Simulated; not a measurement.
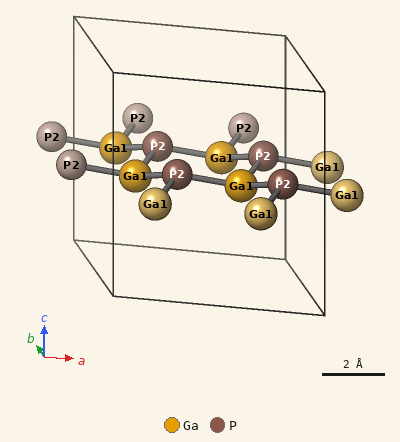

*The structure (ball-and-stick view of the 2 × 2 repeat of the cell, with the vacuum cut short, seen slightly off an axis; neighbours outside the cell are drawn fainter; atoms are numbered from 1 in the order of the input). An atom can appear more than once, as a periodic image.*

Near neighbours in the periodic cell (some may lie outside the picture): Ga has 3 P at 2.15 Å; P has 3 Ga at 2.15 Å.

**Single-point calculation of GaP**

The run: single-point calculation of GaP (slab, 2 atoms in the cell). Method and program: DFT PBE, scalar-relativistic, plane waves, PAW, no spin polarisation.

Figures and captions count atoms from 1; the log counts them from 0 in places.

The input:
```yaml
crystal:
  lattice:
    - [3.637066, 0.0, 0.0]
    - [-1.818533, 3.149792, 0.0]
    - [0.0, 0.0, 18.0]
  atoms:
    - { symbol: Ga, position: [0.33333333, 0.66666667, 0.5] }
    - { symbol: P, position: [0.66666667, 0.33333333, 0.52630956] }
  periodic: [true, true, false]
basis:
  ecutwfc: 420
kpoints:
  mp_grid: { grid: [6, 6, 1] }
hamiltonian:
  xc: pbe
scf:
  occupations: { method: gaussian, width: 0.1 }
output:
  forces: true
  stress: true
  eigenvalues: true
```

Run on 4 threads of Arm Neoverse V2, 24 GiB of memory available, shared host.

Launched with:
```bash
dft run input.yaml --threads 4 --pin off --max-ram 11264MiB --backend cpu --events-out ev --progress --plain --runs-dir out
```

Log:
```
Warning: crystal.periodic: the lattice vector that does not repeat stood 0.000° off the slab's normal, 18.000 Å along it as the deck builds it. The run solves the slab on a vector along the normal, 24.747 Å long, with every atom where it was (on the deck's vector they left 17.53 Å outside them, and the widest stretch free of ions among them is 0.47 Å). A fractional position that the run reports is one of the run's cell, which starts as this one, and not of the deck's: it goes into a deck with that cell's vectors. The slab on that cell runs as it stands in a deck that lists each atom with its symbol and moment, types crystal.periodic and leaves out crystal.checkpoint, crystal.saddle_side, crystal.structure_sha256, crystal.space_group, crystal.setting, crystal.reduce_to_primitive, crystal.supercell, crystal.defects and each atom's wyckoff. Where those keys changed the vectors of the plane, lay the indices of each lattice_plane and lattice_line anew on these rows. Along the normal they count this vector already. An outside_sphere can name other atoms there (type this run's as sites). In the order of the run's atom list the slab is: crystal.lattice: [[3.637066, 0.0, 0.0], [-1.818533, 3.149792, 0.0], [0.0, -0.0, 24.747144159999998]]; position: [0.33333333, 0.66666667, 0.3636783275602012]; position: [0.6666666699999999, 0.3333333299999999, 0.38281476111949064];
crystal.periodic: the lattice vector that does not repeat stood 0.000° off the slab's normal, 18.000 Å along it as the deck builds it. The run solves the slab on a vector along the normal, 24.747 Å long, with every atom where it was (on the deck's vector they left 17.53 Å outside them, and the widest stretch free of ions among them is 0.47 Å). A fractional position that the run reports is one of the run's cell, which starts as this one, and not of the deck's: it goes into a deck with that cell's vectors. The slab on that cell runs as it stands in a deck that lists each atom with its symbol and moment, types crystal.periodic and leaves out crystal.checkpoint, crystal.saddle_side, crystal.structure_sha256, crystal.space_group, crystal.setting, crystal.reduce_to_primitive, crystal.supercell, crystal.defects and each atom's wyckoff. Where those keys changed the vectors of the plane, lay the indices of each lattice_plane and lattice_line anew on these rows. Along the normal they count this vector already. An outside_sphere can name other atoms there (type this run's as sites). In the order of the run's atom list the slab is: crystal.lattice: [[3.637066, 0.0, 0.0], [-1.818533, 3.149792, 0.0], [0.0, -0.0, 24.747144159999998]]; position: [0.33333333, 0.66666667, 0.3636783275602012]; position: [0.6666666699999999, 0.3333333299999999, 0.38281476111949064];
Engine: dft, aarch64-unknown-linux-gnu
Pseudopotentials: kind: paw
Pseudopotential: Ga, paw, valence charge 13, recommended cutoff 420 eV (normal), Ga.paw
Pseudopotential: P, paw, valence charge 5, recommended cutoff 420 eV (normal), P.paw
Functional definition: PBE
  parameter kappa = 0.804
  parameter beta = 0.06672455060314922
  exchange = pbe_x(kappa = kappa, mu = beta*pi^2/3)
  correlation = pbe_c(beta = beta)
Crystal: 2 atoms, lattice volume = 283.503 Å³
Basis set: ecut = 420 eV, 5471 PW (Γ), exchange–correlation on 50×50×360 points (8 copies of the dense FFT grid, shifted against one another)
Bands: 13, of which v1, the nominal top of the filled ones, is band 9 counted from 1 (8 counted from 0)
Symmetry: 6 space group operations
Space group: P3m1 (ITA 156), of the structure as read, at distance tolerance 6.6e-5 Å
k-points: 7 of 36 (time reversal used)
Non-local potential: Ga, projectors of the file, l = 0: 2, l = 1: 2, l = 2: 3, l = 3: 1
Non-local potential: P, projectors of the file, l = 0: 2, l = 1: 2, l = 2: 2
PAW form: soft (Blöchl's): semilocal exchange-correlation on the pseudo side does not see the compensation charge
PAW one-centre angular grid: Ga, 590 points (default); XC on 64 Gauss nodes
PAW one-centre angular grid: P, 110 points (default); XC on 64 Gauss nodes
Initial density: superposition of atomic densities (neutral atoms: chi_scale 0, normalization atom), corrected by the library's trained network
Initial wavefunctions: pseudopotential atomic-orbital guess
Functional: x = pbe(κ = 0.804, μ = 0.2195149727645171), c = pbe(β = 0.06672455060314922)
SCF iter   1: F=—  HF=-4538.290614 eV  |F-HF|=—  |Δ(HF+E_count)|=         —  Δρ=9.16e-4  dr2=3.78e-3  ethr=1.77e-3  ⟨swp⟩=8.6  Hψ=769  notcnv=0
preconditioner: auto → none  [insulator: Δε(μ)=2.067 eV  Ē_g=14.977 eV  σ=0.100 eV  W_gap=1.00  n_scr=12 (ndim 8)  ℏωp=9.4 eV  f_vac=0.802  D(μ)=0.00/eV (n_scr^D=0)  ε∞_Penn≈1.4]
SCF iter   2: F=—  HF=-4538.292554 eV  |F-HF|=—  |Δ(HF+E_count)|=   1.94e-3  Δρ=4.62e-4  dr2=2.74e-3  ethr=2.10e-5  ⟨swp⟩=3.1  Hψ=279  notcnv=0
SCF iter   3: F=—  HF=-4538.292481 eV  |F-HF|=—  |Δ(HF+E_count)|=   7.28e-5  Δρ=3.01e-4  dr2=9.88e-4  ethr=1.52e-5  ⟨swp⟩=2.3  Hψ=121  notcnv=0
SCF iter   4: F=—  HF=-4538.292560 eV  |F-HF|=—  |Δ(HF+E_count)|=   7.86e-5  Δρ=1.44e-4  dr2=1.34e-4  ethr=5.49e-6  ⟨swp⟩=2.0  Hψ=121  notcnv=0
SCF iter   5: F=—  HF=-4538.292680 eV  |F-HF|=—  |Δ(HF+E_count)|=   1.19e-4  Δρ=4.70e-5  dr2=1.08e-5  ethr=7.46e-7  ⟨swp⟩=3.3  Hψ=158  notcnv=0
SCF iter   6: F=—  HF=-4538.292712 eV  |F-HF|=—  |Δ(HF+E_count)|=   3.23e-5  Δρ=9.93e-6  dr2=2.34e-7  ethr=5.99e-8  ⟨swp⟩=3.1  Hψ=176  notcnv=0
SCF iter   7: F=-4538.292714 eV  HF=-4538.292714 eV  |F-HF|=1.38e-8  |Δ(HF+E_count)|=   1.94e-6  Δρ=1.90e-6  dr2=6.69e-9  ethr=5.56e-10  ⟨swp⟩=15.3  Hψ=663  notcnv=0
SCF 1 converged in 7 iterations: F = -4538.292714 eV  dr2 = 6.69e-9
  greatest PAW one-centre occupation: 0.994 electrons in one spin orbital (limit 2), on the Ga atom at site 0 (counted from 0), in its partial waves of l = 2
```

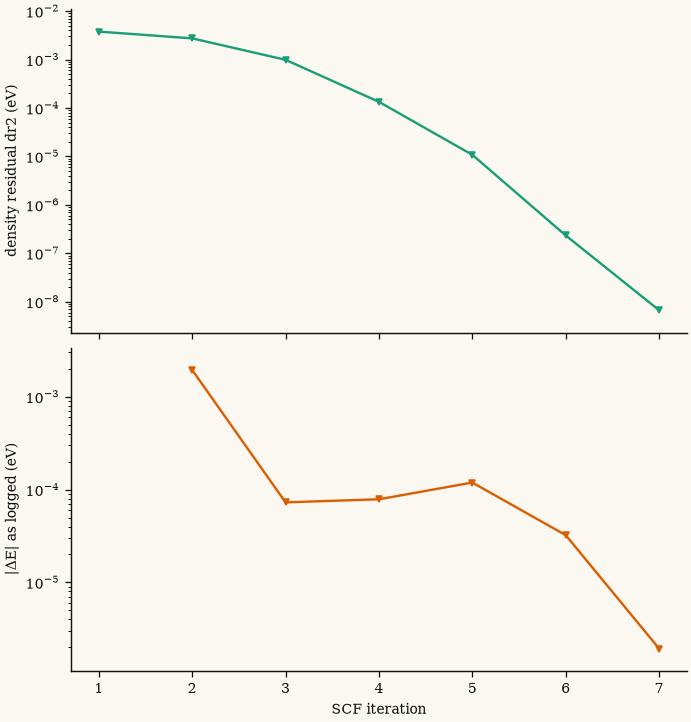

*Convergence of the self-consistent field: density residual dr2 and size of the energy change against the SCF iteration.*

The residual falls at every step.

```
SCF converged after 7 iterations
Free energy (F): -4538.292714 eV
Harris-Foulkes:  -4538.292714 eV  (|F-HF|=1.38e-8)
Internal energy: -4538.292714 eV  (E = F + TS)
E sigma→0 (E₀):  -4538.292714 eV
Fermi energy:    -4.114271 eV
--- Per-component energies (eV) ---
  E_band       = -273.172118
  E_kinetic    = 189.189312
  E_local      = -16312.161786  (includes V_loc(G=0)·N_el)
  E_nonlocal   = 457.928883
  E_hartree    = 7963.166248
  E_xc         = -132.163218
  E_vxc        = -120.583067  (∫ρ·V_xc dr)
  E_paw        = -2555.582674  (= ΣΔE_a)
  E_vpaw       = -413.875948  (= ΣTr[D̂ρ^β])
  E_aug_tail   = -0.000104  (compensation charges beyond the density's cutoff)
  E_ewald      = 5851.330624
  E_smearing   = -0.000000  (= −TS)
  E_closure    = -0.000000  (closes the sum)
  Σ components = -4538.292714   (vs F -4538.292714, Δ=0.00e0)
--- Forces (eV/Å), atoms counted from 1 ---
  atom   1  Ga     0.00000000    -0.00000000    -0.52301939
  atom   2  P      0.00000000     0.00000000     0.52303292
  max |Σ_I F_I| component: 1.35e-5 eV/Å
--- 2D stress c σ (N/m, compression-positive) ---
        8.700529       0.000000       0.000000
        0.000000       8.700529       0.000000
        0.000000       0.000000       0.000000
  P = ½ c Tr σ = 8.7005 N/m
--- Band table (eV; the first three rows and the last of 7) ---
  k-point 0: bands = ["-19.7048", "-19.5454", "-19.5454", "-19.4021", "-19.4021", "-16.8665", "-8.0601", "-5.1499", "-5.1499", "-2.2006 (-2.2006°)", "-1.2190 (-1.2194°)", "-0.2866", "0.2174"]
  k-point 1: bands = ["-19.6914", "-19.5385", "-19.5258", "-19.4109", "-19.3992", "-16.5318", "-7.8435", "-7.1183", "-5.7726", "-1.7898 (-1.7898°)", "-0.9278 (-0.9279°)", "0.0795", "0.5752"]
  k-point 2: bands = ["-19.6962", "-19.5059", "-19.4928", "-19.4250", "-19.3863", "-15.5678", "-10.1916", "-6.6582", "-6.6490", "-2.1760", "-1.5772", "0.4472", "1.3747"]
  k-point 6: bands = ["-19.6764", "-19.4889", "-19.4880", "-19.4195", "-19.3992", "-14.1678", "-11.6566", "-9.2524", "-5.2730", "-3.0492", "0.4170", "2.4239", "2.7778"]
  ° read free of the cell's end (the report's vacuum.weakly_bound_levels)
```

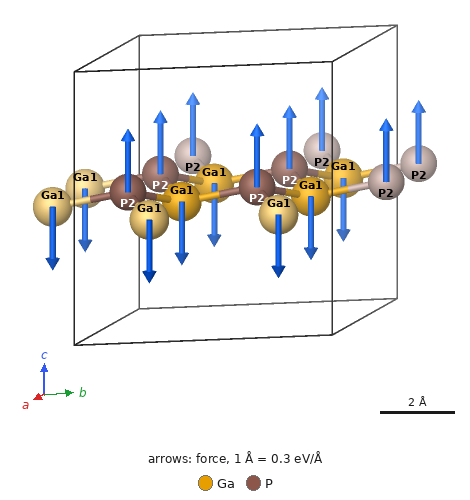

*Forces on the atoms as blue arrows (ball-and-stick view of the 2 × 2 repeat of the cell, with the vacuum cut short, seen slightly off an axis; neighbours outside the cell are drawn fainter; atoms are numbered from 1 in the order of the input).*

The largest act on P2 (0.52 eV/Å); Ga1 (0.52 eV/Å). The geometry is not a stationary point of this energy.

Key numbers:

```json
{"quantity": "outcome", "value": "converged"}
{"quantity": "electrons treated", "value": "18"}
{"quantity": "free energy", "value": "−4538.2927 eV"}
{"quantity": "Fermi energy", "value": "−4.114 eV"}
{"quantity": "gap on the k-point mesh", "value": "2.07 eV"}
{"quantity": "largest force (length of the vector)", "value": "0.523 eV/Å"}
{"quantity": "wall time", "value": "0.84 s (CPU time 2.7 s)"}
{"quantity": "peak memory", "value": "0.45 GiB"}
```
